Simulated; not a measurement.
**Run report: ThF2, geometry relaxation**

The run: geometry relaxation of ThF2 (3 atoms in the cell). Method and program: DFT PBEsol, scalar-relativistic, plane waves, PAW, no spin polarisation.

The structure was built on a prototype by a generator; it need not be a known phase. It belongs to a series of runs on one base structure; here: volume 18.622 Å³/atom.

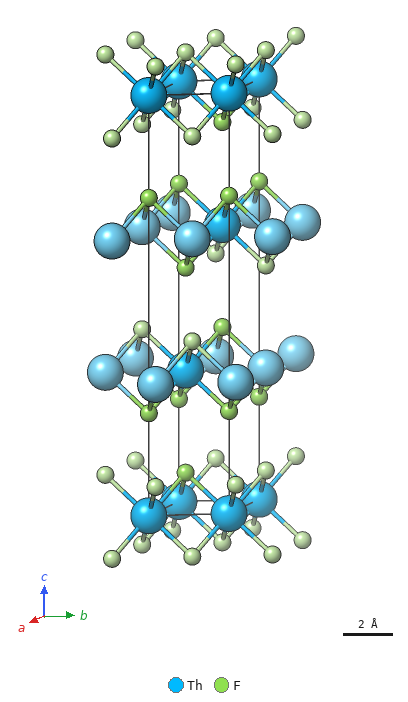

The starting structure (ball-and-stick view of the cell 3 times as large as that of the calculation, set on its symmetry axes, seen slightly off an axis; neighbours outside the cell are drawn fainter). Near neighbours in the crystal (not all of them lie inside the picture): Th has 6 F at 2.48 Å; F has 3 Th at 2.48 Å.

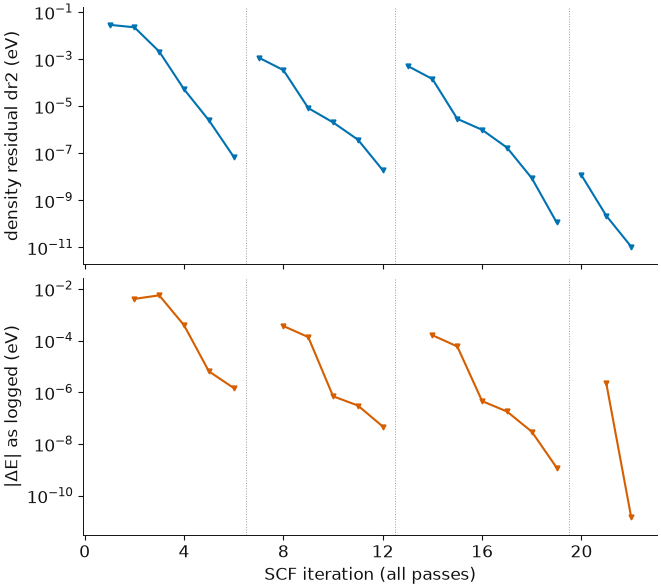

Convergence of the self-consistent field: density residual dr2 and size of the energy change against the SCF iteration. The dotted lines part the SCF passes of the relaxation: geometry steps, rejected trials and re-solves on a re-selected basis. The passes take 6, 6, 7 and 3 iterations.

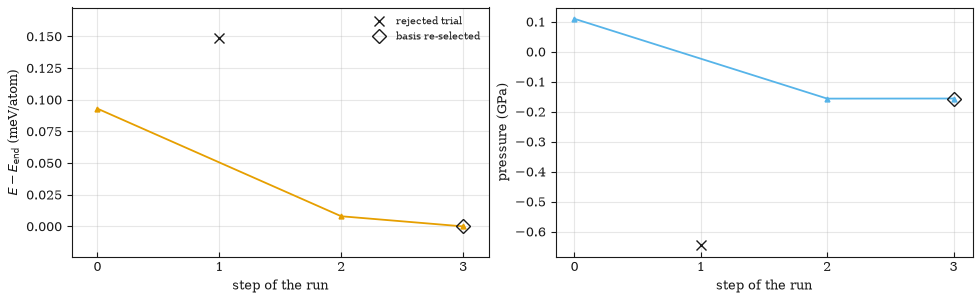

Progress of the relaxation, step by step (the first geometry is step 0 here and step 1 in the log). The largest moves relative to the cell, 0.005 Å, are those of F2 and F3. Th stays in place. The space group stays R-3m (No. 166). The energy falls by 0.1 meV per atom in 2 geometry steps. The largest force component goes from 0.038 to 0.0068 eV/Å. Pressure: 0.11 GPa at the start and −0.16 GPa at the end. The line search rejected the trial step at point 1 (counted from 0) and went back. A last SCF at the same geometry on a re-selected plane-wave basis shifts the energy by next to nothing (0.0 meV per atom). (Atoms are counted from 1 in the order of the input.)

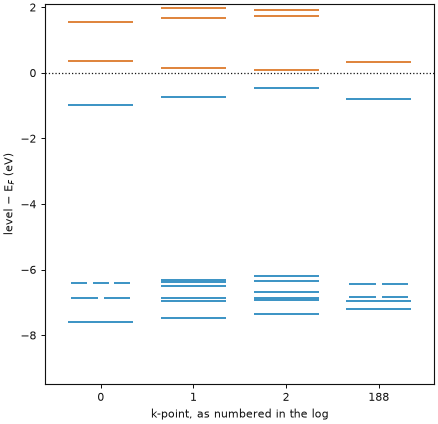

Kohn–Sham levels near the Fermi level (dotted) at the few k-points that the log prints; levels within 0.02 eV of each other stand side by side. The system is metallic on the full mesh.

These pictures come from the run below.

**Input file**
```yaml
crystal:
  lattice:
    - [1.6607157699, 0.9588146968, 5.8473756516]
    - [-1.6607157699, 0.9588146968, 5.8473756516]
    - [0.0, -1.9176293936, 5.8473756516]
  atoms:
    - { symbol: Th, position: [0.0, 0.0, 0.0] }
    - { symbol: F, position: [0.2438892499, 0.2438892499, 0.2438892499] }
    - { symbol: F, position: [0.7561107501, 0.7561107501, 0.7561107501] }
basis:
  ecutwfc: 420
  ecutrho_ratio: 4
kpoints:
  mp_grid: { grid: [12, 12, 12] }
hamiltonian:
  xc: pbesol
scf:
  occupations: { method: gaussian, width: 0.05 }
output:
  forces: true
  stress: true
  eigenvalues: true
relax:
  f_tol: 0.01
  max_steps: 40
  cell: { stress_tol: 0.1, fix: [volume] }
```

Launched with:
```bash
dft run input.yaml --threads 4 --pin off --max-ram 4096MiB --backend cpu --events-out ev --progress --plain --runs-dir out
```

**Output**
```
basis.fft_grid_basis auto: the FFT boxes are laid along the combinations [[1, 0, -1], [0, 1, -1], [0, 0, 1]] of the cell's own vectors, 3.321, 3.321 and 6.154 Å long. The dense box has 24×24×45 points. Along the cell's own vectors, as sized, it would have 45×45×45, 3.52 times as many. Of the 12 symmetry operations that the crystal satisfies within crystal.symmetry.tolerance (time reversal apart; of a slab, those that keep its plane) the dense box along the cell's own vectors carries 12, and the one as laid loses 8 of those. basis.fft_grid_basis: typed keeps the cell's own vectors: state it where this run's energies or levels are differenced outside the engine with another run's, or held beside a run that keeps those vectors.
Engine: dft, aarch64-unknown-linux-gnu
Pseudopotentials: kind: paw
Pseudopotential: Th, paw, valence charge 12, recommended cutoff 420 eV (normal), Th.paw
Pseudopotential: F, paw, valence charge 7, recommended cutoff 420 eV (normal), F.paw
Functional definition: PBEsol
  exchange = pbesol_x
  correlation = pbesol_c
Crystal: 3 atoms, lattice volume = 55.865 Å³
Basis set: ecut = 420 eV, 1093 PW (Γ), FFT grids on a1−a3, a2−a3, a3, exchange–correlation on 48×48×90 points (8 copies of the dense FFT grid, shifted against one another)
Bands: 17, of which v1, the nominal top of the filled ones, is band 13 counted from 1 (12 counted from 0)
Symmetry: 12 space group operations
Space group: R-3m (ITA 166), of the structure as read, at distance tolerance 3.8e-5 Å
k-points: 189 of 1728
Non-local potential: Th, projectors of the file, l = 0: 3, l = 1: 2, l = 2: 2, l = 3: 3
Non-local potential: F, projectors of the file, l = 0: 2, l = 1: 2, l = 2: 1
PAW form: soft (Blöchl's): semilocal exchange-correlation on the pseudo side does not see the compensation charge
PAW frozen core: Th, regenerated for the run's functional, and the local potential with it (the file was generated under x = pbe(κ = 0.804, μ = 0.2195149727645171), c = pbe(β = 0.06672455060314922))
PAW frozen core: F, regenerated for the run's functional, and the local potential with it (the file was generated under x = pbe(κ = 0.804, μ = 0.2195149727645171), c = pbe(β = 0.06672455060314922))
PAW one-centre angular grid: Th, 590 points (default); XC on 64 Gauss nodes
PAW one-centre angular grid: F, 110 points (default); XC on 64 Gauss nodes
Initial density: superposition of atomic densities (neutral atoms: chi_scale 0, normalization atom), corrected by the library's trained network
Initial wavefunctions: pseudopotential atomic-orbital guess
Functional: x = pbesol(κ = 0.804, μ = 0.12345679012345678), c = pbesol(β = 0.046)
SCF iter   1: F=—  HF=-14660.230026 eV  |F-HF|=—  |Δ(HF+E_count)|=         —  Δρ=1.03e-2  dr2=2.86e-2  ethr=1.77e-3  ⟨swp⟩=4.7  Hψ=15792  notcnv=0
preconditioner: auto → LDOS  [insulator: Δε(μ)=0.090 eV  Ē_g=13.765 eV  σ=0.050 eV  W_gap=0.53  n_scr=16 (ndim 8)  ℏωp=24.3 eV  f_vac=0.178  D(μ)=1.70/eV (n_scr^D=16)  ε∞_Penn≈4.1  β→1.0]
SCF iter   2: F=—  HF=-14660.234103 eV  |F-HF|=—  |Δ(HF+E_count)|=   4.08e-3  Δρ=8.38e-3  dr2=2.25e-2  ethr=1.10e-4  ⟨swp⟩=2.0  Hψ=7831  notcnv=0  defer=3
SCF iter   3: F=—  HF=-14660.228495 eV  |F-HF|=—  |Δ(HF+E_count)|=   5.61e-3  Δρ=2.66e-3  dr2=2.10e-3  ethr=8.65e-5  ⟨swp⟩=2.1  Hψ=6252  notcnv=0  defer=3
SCF iter   4: F=—  HF=-14660.228105 eV  |F-HF|=—  |Δ(HF+E_count)|=   3.90e-4  Δρ=3.81e-4  dr2=5.23e-5  ethr=8.08e-6  ⟨swp⟩=2.0  Hψ=4516  notcnv=0  defer=3
SCF iter   5: F=—  HF=-14660.228112 eV  |F-HF|=—  |Δ(HF+E_count)|=   6.41e-6  Δρ=8.42e-5  dr2=2.51e-6  ethr=2.01e-7  ⟨swp⟩=2.9  Hψ=5644  notcnv=0  defer=3
SCF iter   6: F=-14660.228113 eV  HF=-14660.228113 eV  |F-HF|=1.48e-9  |Δ(HF+E_count)|=   1.45e-6  Δρ=1.05e-5  dr2=7.03e-8  ethr=3.85e-10  ⟨swp⟩=4.6  Hψ=16864  notcnv=0
SCF 1 converged in 6 iterations: F = -14660.228113 eV  dr2 = 7.03e-8
  greatest PAW one-centre occupation: 0.978 electrons in one spin orbital (limit 2), on the Th atom at site 0 (counted from 0), in its partial waves of l = 0
relax step   1: F+E_penalty+E_count = -14660.22811318 eV  Δ(F+E_penalty+E_count) = +0.000e0 eV  max|allowed force component| = 3.835e-2 eV/Å  Δτ_max = 0.0000 Å  P = +0.110 GPa  Ω = 55.865 Å³  fix = [volume]  reactions: volume +0.110 GPa  (6 SCF iters, dr2 threshold 1.00e-7 eV, accepted)
Initial density: handed on by an earlier stage of this run
Initial wavefunctions: those handed on with the density
iter 1 solved again at ethr=4.22e-6 eV; its pass at ethr=3.10e-3 eV (dr2=1.10e-3 eV) is discarded
SCF iter   1: F=—  HF=-14660.228446 eV  |F-HF|=—  |Δ(HF+E_count)|=         —  Δρ=2.10e-3  dr2=1.17e-3  ethr=4.22e-6  ⟨swp⟩=2.0  Hψ=24586  notcnv=0
preconditioner: auto → LDOS  [metal: Δε(μ)=0.061 eV  Ē_g=13.695 eV  σ=0.050 eV  W_gap=0.48  n_scr=16 (ndim 8)  ℏωp=24.3 eV  f_vac=0.176  D(μ)=1.85/eV (n_scr^D=16)  β→1.0]
SCF iter   2: F=—  HF=-14660.228082 eV  |F-HF|=—  |Δ(HF+E_count)|=   3.63e-4  Δρ=1.01e-3  dr2=3.40e-4  ethr=4.22e-6  ⟨swp⟩=2.0  Hψ=5485  notcnv=0
SCF iter   3: F=—  HF=-14660.227946 eV  |F-HF|=—  |Δ(HF+E_count)|=   1.36e-4  Δρ=1.85e-4  dr2=8.34e-6  ethr=1.31e-6  ⟨swp⟩=2.0  Hψ=4506  notcnv=0
SCF iter   4: F=—  HF=-14660.227946 eV  |F-HF|=—  |Δ(HF+E_count)|=   6.95e-7  Δρ=7.65e-5  dr2=2.04e-6  ethr=3.21e-8  ⟨swp⟩=2.0  Hψ=5494  notcnv=0
SCF iter   5: F=—  HF=-14660.227945 eV  |F-HF|=—  |Δ(HF+E_count)|=   3.04e-7  Δρ=3.19e-5  dr2=3.77e-7  ethr=7.86e-9  ⟨swp⟩=2.2  Hψ=4258  notcnv=0
SCF iter   6: F=-14660.227945 eV  HF=-14660.227945 eV  |F-HF|=1.38e-8  |Δ(HF+E_count)|=   4.69e-8  Δρ=7.07e-6  dr2=1.91e-8  ethr=3.54e-10  ⟨swp⟩=6.2  Hψ=13789  notcnv=0
SCF 2 converged in 6 iterations: F = -14660.227945 eV  dr2 = 1.91e-8
relax step   2: F+E_penalty+E_count = -14660.22794543 eV  Δ(F+E_penalty+E_count) = +1.677e-4 eV  max|allowed force component| = 6.943e-2 eV/Å  Δτ_max = 0.0132 Å  P = -0.645 GPa  Ω = 55.865 Å³  energy of the carried Pulay correction = +5.234e-17 eV  fix = [volume]  (6 SCF iters, dr2 threshold 9.19e-8 eV, rejected (line search))
iter 1 solved again at ethr=1.89e-6 eV; its pass at ethr=3.10e-3 eV (dr2=4.91e-4 eV) is discarded
SCF iter   1: F=—  HF=-14660.228588 eV  |F-HF|=—  |Δ(HF+E_count)|=         —  Δρ=1.38e-3  dr2=5.15e-4  ethr=1.89e-6  ⟨swp⟩=2.9  Hψ=24189  notcnv=0
preconditioner: auto → LDOS  [insulator: Δε(μ)=0.072 eV  Ē_g=13.730 eV  σ=0.050 eV  W_gap=0.51  n_scr=16 (ndim 8)  ℏωp=24.3 eV  f_vac=0.180  D(μ)=1.78/eV (n_scr^D=16)  ε∞_Penn≈4.1  β→1.0]
SCF iter   2: F=—  HF=-14660.228428 eV  |F-HF|=—  |Δ(HF+E_count)|=   1.60e-4  Δρ=6.53e-4  dr2=1.42e-4  ethr=1.89e-6  ⟨swp⟩=2.0  Hψ=5485  notcnv=0
SCF iter   3: F=—  HF=-14660.228369 eV  |F-HF|=—  |Δ(HF+E_count)|=   5.89e-5  Δρ=1.10e-4  dr2=2.90e-6  ethr=5.46e-7  ⟨swp⟩=2.0  Hψ=4582  notcnv=0
SCF iter   4: F=—  HF=-14660.228368 eV  |F-HF|=—  |Δ(HF+E_count)|=   4.51e-7  Δρ=5.44e-5  dr2=9.89e-7  ethr=1.12e-8  ⟨swp⟩=2.0  Hψ=5483  notcnv=0
SCF iter   5: F=—  HF=-14660.228368 eV  |F-HF|=—  |Δ(HF+E_count)|=   1.79e-7  Δρ=2.24e-5  dr2=1.74e-7  ethr=3.80e-9  ⟨swp⟩=2.2  Hψ=4319  notcnv=0
SCF iter   6: F=—  HF=-14660.228368 eV  |F-HF|=—  |Δ(HF+E_count)|=   2.95e-8  Δρ=4.96e-6  dr2=8.73e-9  ethr=6.70e-10  ⟨swp⟩=2.0  Hψ=4348  notcnv=0
SCF iter   7: F=-14660.228368 eV  HF=-14660.228368 eV  |F-HF|=8.91e-11  |Δ(HF+E_count)|=   1.20e-9  Δρ=5.39e-7  dr2=1.15e-10  ethr=1.00e-12  ⟨swp⟩=5.0  Hψ=17389  notcnv=0
SCF 3 converged in 7 iterations: F = -14660.228368 eV  dr2 = 1.15e-10
relax step   3: F+E_penalty+E_count = -14660.22836819 eV  Δ(F+E_penalty+E_count) = -2.550e-4 eV  max|allowed force component| = 6.761e-3 eV/Å  Δτ_max = 0.0045 Å  P = -0.156 GPa  Ω = 55.865 Å³  energy of the carried Pulay correction = +5.234e-17 eV  fix = [volume]  reactions: volume -0.156 GPa  (7 SCF iters, accepted)
Initial wavefunctions: pseudopotential atomic-orbital guess (no wavefunctions were taken with the density)
iter 1 solved again at ethr=1.69e-8 eV; its pass at ethr=3.10e-3 eV (dr2=4.40e-6 eV) is discarded
SCF iter   1: F=—  HF=-14660.228390 eV  |F-HF|=—  |Δ(HF+E_count)|=         —  Δρ=1.30e-5  dr2=1.16e-8  ethr=1.69e-8  ⟨swp⟩=4.5  Hψ=27993  notcnv=0
preconditioner: auto → LDOS  [insulator: Δε(μ)=0.072 eV  Ē_g=13.731 eV  σ=0.050 eV  W_gap=0.51  n_scr=16 (ndim 8)  ℏωp=24.3 eV  f_vac=0.180  D(μ)=1.77/eV (n_scr^D=16)  ε∞_Penn≈4.1  β→1.0]
SCF iter   2: F=—  HF=-14660.228392 eV  |F-HF|=—  |Δ(HF+E_count)|=   2.17e-6  Δρ=1.24e-6  dr2=2.20e-10  ethr=4.47e-11  ⟨swp⟩=3.1  Hψ=6993  notcnv=0
SCF iter   3: F=-14660.228392 eV  HF=-14660.228392 eV  |F-HF|=5.46e-12  |Δ(HF+E_count)|=  1.46e-11  Δρ=1.80e-7  dr2=1.08e-11  ethr=1.00e-12  ⟨swp⟩=7.8  Hψ=16484  notcnv=0
SCF 4 converged in 3 iterations: F = -14660.228392 eV  dr2 = 1.08e-11
relax step   4: F+E_penalty+E_count = -14660.22839183 eV  Δ(F+E_penalty+E_count) = -2.364e-5 eV  max|allowed force component| = 6.789e-3 eV/Å  Δτ_max = 0.0000 Å  P = -0.156 GPa  Ω = 55.865 Å³  fix = [volume]  reactions: volume -0.156 GPa  stress off target by 8.22e-2 GPa on what of the cell is left free  SCF on the basis re-selected at this cell (its energy is not comparable with the rows above)  (3 SCF iters)
basis re-selected at this cell: Δ(F+E_penalty+E_count) = -2.364e-5 eV, ΔP = +0.000 GPa vs the last step (what re-selecting the basis moved, of the pressure what is left beyond the Pulay correction that the steps carried, after the strain that the cell walked since its last selection, with what the two solves' SCF thresholds leave and, on support functions, any second-order correction that the steps lacked; it is no measure of the basis error at this ecutwfc). This SCF's stress stands 8.22e-2 GPa from its target on what of the cell is left free (relax.cell.stress_tol is 1.00e-1 GPa) and its largest allowed force component is 6.79e-3 eV/Å (relax.f_tol is 1.00e-2 eV/Å): within both
SCF converged after 3 iterations
Free energy (F): -14660.228392 eV
Harris-Foulkes:  -14660.228392 eV  (|F-HF|=5.46e-12)
Internal energy: -14660.226173 eV  (E = F + TS)
E sigma→0 (E₀):  -14660.227283 eV
Entropy (-TS):   -0.002219 eV (-0.740 meV/atom)
Fermi energy:    10.450496 eV
--- Per-component energies (eV) ---
  E_band       = -97.629445
  E_kinetic    = 641.315547
  E_local      = -1797.735897  (includes V_loc(G=0)·N_el)
  E_nonlocal   = 308.514810
  E_hartree    = 655.776248
  E_xc         = -544.167367
  E_vxc        = -381.994778  (∫ρ·V_xc dr)
  E_paw        = -12261.510696  (= ΣΔE_a)
  E_vpaw       = -179.285536  (= ΣTr[D̂ρ^β])
  E_aug_tail   = 0.004010  (compensation charges beyond the density's cutoff)
  E_ewald      = -1662.645042
  E_core_change = 0.222214  (= ΣΔE_core)
  E_smearing   = -0.002219  (= −TS)
  E_closure    = 0.000000  (closes the sum)
  Σ components = -14660.228392   (vs F -14660.228392, Δ=0.00e0)
--- Forces (eV/Å), atoms counted from 1 ---
  atom   1  Th     0.00000000     0.00000000    -0.00000000
  atom   2  F     -0.00000000    -0.00000000    -0.00678898
  atom   3  F      0.00000000     0.00000000     0.00678898
  max |Σ_I F_I| component: 1.73e-18 eV/Å
--- Stress (GPa, compression-positive) ---
       -0.114812       0.000000       0.000000
        0.000000      -0.114812       0.000000
        0.000000       0.000000      -0.238042
  P = ⅓ Tr σ = -0.1559 GPa (-1.559 kbar)
--- Band table (eV; the first three rows and the last of 189) ---
  k-point 0: bands = ["-29.6119", "-15.0921", "-14.6085", "-6.8340", "-5.9776", "-5.9776", "2.8442", "3.5819", "3.5819", "4.0339", "4.0524", "4.0524", "9.4659", "10.8045", "11.9919", "12.6134", "12.6134"]
  k-point 1: bands = ["-29.5871", "-15.0687", "-14.6278", "-6.8654", "-6.2048", "-6.0406", "2.9859", "3.4957", "3.5850", "3.9534", "4.0661", "4.1257", "9.7192", "10.6003", "12.1180", "12.4155", "12.6048"]
  k-point 2: bands = ["-29.5186", "-15.0054", "-14.6829", "-6.9842", "-6.7318", "-6.2074", "3.1000", "3.5284", "3.5767", "3.7730", "4.1120", "4.2431", "9.9754", "10.5347", "12.1758", "12.3733", "12.6707"]
  k-point 188: bands = ["-29.6118", "-15.1480", "-14.5484", "-6.8338", "-5.9781", "-5.9781", "3.2567", "3.4806", "3.6212", "3.6212", "4.0122", "4.0122", "9.6639", "10.7894", "12.6359", "12.6359", "12.6947"]
--- Relaxed structure (3 steps of the walk, 2 accepted, 1 SCFs on fresh bases) ---
  F+E_penalty+E_count = -14660.22839183 eV   max|allowed force component| = 6.789e-3 eV/Å   (the final SCF, on the basis selected at the relaxed cell)
  cell:  # Å, volume = 55.8653 Å³
    - [1.6620582676275244, 0.9595897882235945, 5.837933241199454]
    - [-1.6620582676275244, 0.9595897882235945, 5.837933241199454]
    - [1.2881402611504802e-34, -1.919179576447189, 5.837933241199454]
  atoms:
    - { symbol: Th, position: [6.592600317497e-20, 6.592600317496998e-20, 6.592600317496999e-20] }
    - { symbol: F, position: [0.24363182585817555, 0.24363182585817555, 0.24363182585817555] }
    - { symbol: F, position: [0.7563681741418244, 0.7563681741418244, 0.7563681741418244] }
```

**Trajectory as extended XYZ (Å, eV, eV/Å), 4 frames, from step=1 to step=4**
```
3
Lattice="1.6607 0.9588 5.8474 -1.6607 0.9588 5.8474 0.0000 -1.9176 5.8474" Properties=species:S:1:pos:R:3:forces:R:3 step=1 energy=-14660.22811 pressure_GPa=0.11
Th    0.0000    0.0000    0.0000    0.0000   0.0000   0.0000
F     0.0000    0.0000    4.2783    0.0000   0.0000  -0.0384
F     0.0000    0.0000   13.2638    0.0000   0.0000   0.0384
3
Lattice="1.6633 0.9603 5.8293 -1.6633 0.9603 5.8293 0.0000 -1.9206 5.8293" Properties=species:S:1:pos:R:3:forces:R:3 step=2 energy=-14660.22795 pressure_GPa=-0.65 accepted=F
Th    0.0000    0.0000    0.0000    0.0000   0.0000   0.0000
F     0.0000    0.0000    4.2519    0.0000   0.0000   0.0694
F     0.0000    0.0000   13.2359    0.0000   0.0000  -0.0694
3
Lattice="1.6621 0.9596 5.8379 -1.6621 0.9596 5.8379 0.0000 -1.9192 5.8379" Properties=species:S:1:pos:R:3:forces:R:3 step=3 energy=-14660.22837 pressure_GPa=-0.16
Th    0.0000    0.0000    0.0000    0.0000   0.0000   0.0000
F     0.0000    0.0000    4.2669    0.0000   0.0000  -0.0068
F     0.0000    0.0000   13.2469    0.0000   0.0000   0.0068
3
Lattice="1.6621 0.9596 5.8379 -1.6621 0.9596 5.8379 0.0000 -1.9192 5.8379" Properties=species:S:1:pos:R:3:forces:R:3 step=4 energy=-14660.22839 pressure_GPa=-0.16
Th    0.0000    0.0000    0.0000    0.0000   0.0000   0.0000
F     0.0000    0.0000    4.2669    0.0000   0.0000  -0.0068
F     0.0000    0.0000   13.2469    0.0000   0.0000   0.0068
```

**Results in brief**

- outcome: converged
- space group (tolerance 0.01 Å): R-3m (166)
- electrons treated: 26
- free energy: −14660.2284 eV
- Fermi energy: 10.450 eV
- gap on the k-point mesh: none (metallic)
- pressure: −0.16 GPa
- final volume: 55.87 Å³
- largest force (length of the vector) at the end: 0.007 eV/Å
- final cell: a = 6.145 Å, b = 6.145 Å, c = 6.145 Å, α = 31.38°, β = 31.38°, γ = 31.38°
- hardware: 4 threads of Arm Neoverse V1, 24 GiB of memory available, shared host
- wall time: 13 s (CPU time 49 s)
- peak memory: 0.49 GiB

**Notes**

Spin–orbit coupling is left out, which matters for Th.
